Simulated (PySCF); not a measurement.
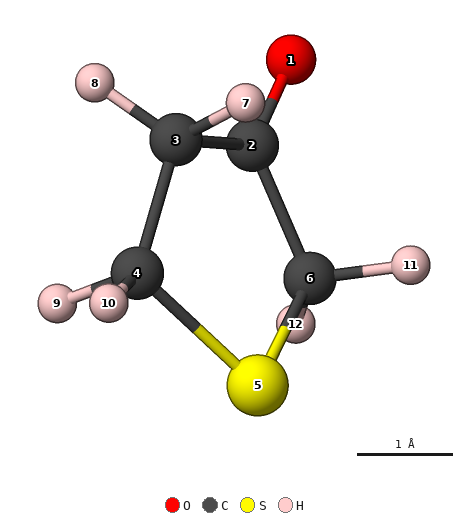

*The input geometry (ball-and-stick view, seen at a tilt; atoms are numbered from 1 in the order of the input).*

Bond lengths as drawn: C–C 1.51 to 1.57 Å, C–H 1.05 to 1.11 Å, C–O 1.20 Å and C–S 1.77 to 1.81 Å.

NMR shielding calculation, with input and output: C₄H₆OS

System: C₄H₆OS, SMILES O=C1CCSC1.
Method: GIAO B3LYP/pcSseg-1 NMR shielding, non-relativistic, gas phase (PySCF 2.14.0).

The geometry comes from this level: GFN2-xTB, MD frame at 4885.5 fs, 300 K. Figures and captions count atoms from 1; the log counts them from 0 in places.

**Input**
```
{"job": {"kind": "nmr", "xc": "B3LYP", "basis": "pcSseg-1", "pop": false}, "charge": 0, "multiplicity": 1}
O     -1.459250     1.427616    -5.552138
C     -1.455555     1.986231    -4.494526
C     -0.706642     1.593663    -3.176974
C     -0.906425     2.699572    -2.165798
S     -2.537779     3.453017    -2.375174
C     -2.577423     2.934287    -4.069292
H     -1.224580     0.697689    -2.873816
H      0.318558     1.460067    -3.354285
H     -0.259779     3.562790    -2.443719
H     -0.765560     2.590482    -1.087302
H     -3.491349     2.355395    -4.165805
H     -2.627328     3.826155    -4.688076
```

The first line tells a small driver script what to run in PySCF; the rest is the geometry in Å.

Launched with:
```bash
OMP_NUM_THREADS=1 python <driver script> task.json out
```

**The program's output**
```
coarse grid: 10776 points
cycle   1  E = -629.2128663350  dE =  9.307e-01  |g| = 8.184e-01  |ddm| = 3.258e+00
cycle   2  E = -628.7002424840  dE =  5.126e-01  |g| = 1.816e+00  |ddm| = 2.330e+00
cycle   3  E = -629.3369935738  dE = -6.368e-01  |g| = 1.797e-01  |ddm| = 1.831e+00
cycle   4  E = -629.3437491797  dE = -6.756e-03  |g| = 7.630e-02  |ddm| = 2.146e-01
cycle   5  E = -629.3450444363  dE = -1.295e-03  |g| = 1.825e-02  |ddm| = 7.699e-02
cycle   6  E = -629.3451219747  dE = -7.754e-05  |g| = 5.428e-03  |ddm| = 2.706e-02
cycle   7  E = -629.3451277124  dE = -5.738e-06  |g| = 1.462e-03  |ddm| = 4.960e-03
final grid: 100024 points
cycle   8  E = -629.4033588995  dE = -2.378e-05  |g| = 7.395e-03  |ddm| = 1.938e-02
cycle   9  E = -629.4033245961  dE =  3.430e-05  |g| = 1.518e-02  |ddm| = 1.542e-02
cycle  10  E = -629.4033696997  dE = -4.510e-05  |g| = 1.686e-03  |ddm| = 1.137e-02
cycle  11  E = -629.4033702477  dE = -5.480e-07  |g| = 2.335e-04  |ddm| = 1.302e-03
cycle  12  E = -629.4033702602  dE = -1.251e-08  |g| = 8.057e-05  |ddm| = 3.756e-04
cycle  13  E = -629.4033702616  dE = -1.413e-09  |g| = 2.489e-05  |ddm| = 1.163e-04
cycle  14  E = -629.4033702617  dE = -1.399e-10  |g| = 5.482e-06  |ddm| = 2.397e-05
```

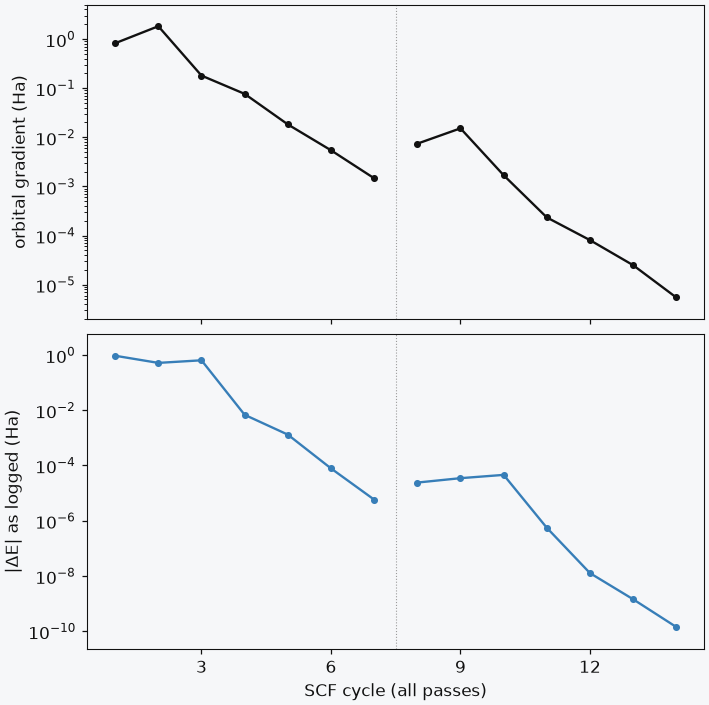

*Convergence of the self-consistent field: orbital gradient and size of the energy change against the SCF cycle. The dotted line marks the change from a coarse to the final integration grid.*

The first 7 cycles use a coarse grid, the final grid takes over at cycle 8, and the field converges after 14 cycles in all.

```
converged SCF energy = -629.4033702617

GIAO shielding tensors (ppm)
atom      isotropic    diamagn.    paramagn.     s11        s22        s33       span
  0 O     -327.082     390.066    -717.148   -917.789   -421.642    358.186   1275.975
  1 C      -39.780     257.401    -297.181   -109.945    -52.872     43.476    153.421
  2 C      141.222     243.215    -101.993    122.097    137.478    164.090     41.993
  3 C      150.527     234.679     -84.152    121.210    161.014    169.358     48.149
  4 S      565.730    1054.684    -488.954    434.819    468.582    793.789    358.969
  5 C      143.184     256.328    -113.144    119.458    138.523    171.570     52.111
  6 H       30.198      33.231      -3.033     26.219     28.270     36.105      9.885
  7 H       30.512      32.420      -1.908     26.262     29.241     36.033      9.772
  8 H       27.658      26.929       0.728     20.000     28.005     34.968     14.968
  9 H       28.801      30.242      -1.441     23.722     26.749     35.931     12.209
 10 H       28.374      27.585       0.789     22.195     27.686     35.241     13.046
 11 H       28.490      23.276       5.214     22.366     27.858     35.247     12.881
```

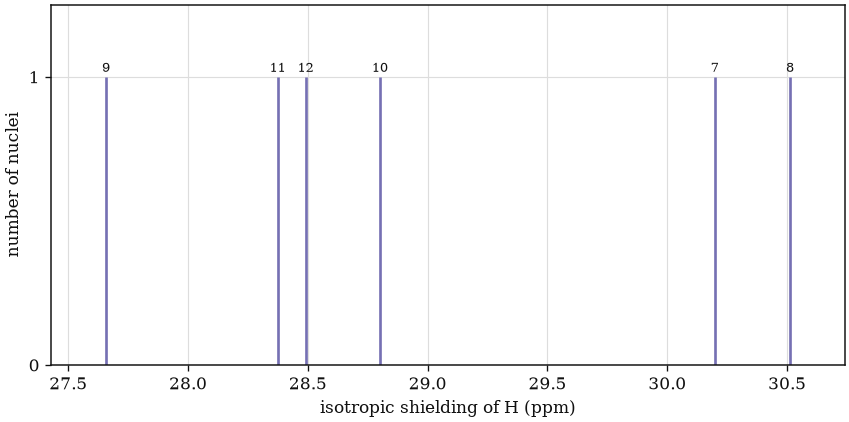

*Isotropic shieldings of the hydrogen nuclei in this fixed geometry, labelled by atom number; shielding grows to the right, so chemical shift grows to the left.*

The least shielded is H9 (27.7 ppm), the most shielded H8 (30.5 ppm).

**Key numbers**

```json
{"quantity": "outcome", "value": "converged"}
{"quantity": "total energy", "value": "−629.403370 hartree"}
{"quantity": "HOMO", "value": "−6.21 eV"}
{"quantity": "LUMO", "value": "−1.33 eV"}
{"quantity": "dipole moment", "value": "1.76 D"}
{"quantity": "isotropic shielding, O", "value": "−327.1 ppm"}
{"quantity": "isotropic shielding, C", "value": "−39.8 to 150.5 ppm"}
{"quantity": "isotropic shielding, S", "value": "565.7 ppm"}
{"quantity": "isotropic shielding, H", "value": "27.7 to 30.5 ppm"}
{"quantity": "hardware", "value": "1 CPU thread, shared host"}
{"quantity": "wall time", "value": "11 s"}
{"quantity": "peak memory", "value": "0.78 GiB"}
```

Hardware: one thread of AMD EPYC 7B13. The machine was shared with other jobs.
